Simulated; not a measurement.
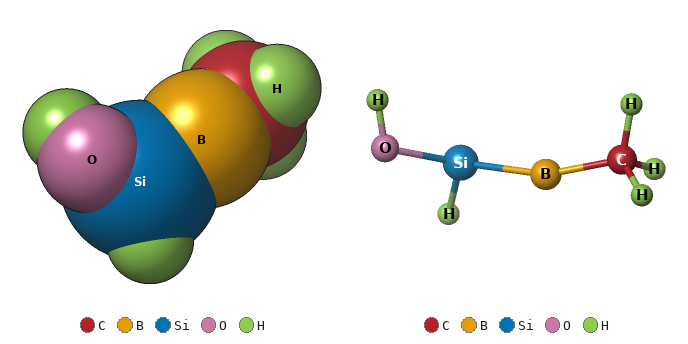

Two views of one molecule.

Computed geometry: PBE0-D4/def2-TZVP optimisation. No frequency run is at hand to confirm it as a minimum.

Which formula does it have?

CH₅BOSi, 9 atoms: 1 carbon, 5 hydrogen, 1 boron, 1 oxygen and 1 silicon.

What is the point group of this geometry?

C1.

How many sets of symmetry-equivalent atoms are there?

9: 1 C, 1 B, 1 Si, 1 O, 1 H, 1 H, 1 H, 1 H, 1 H.

How many bonds of each kind are drawn?

3 C–H, 1 C–B, 1 O–H, 1 B–Si, 1 Si–H, 1 O–Si. Sticks follow a distance rule.

Run time: the PBE0-D4/def2-TZVP run behind this (9 atoms in its input) took 27 s (wall time) on 2 threads of Intel Xeon Platinum 8488C. The host was shared, so the time is rough. The program was a development build.
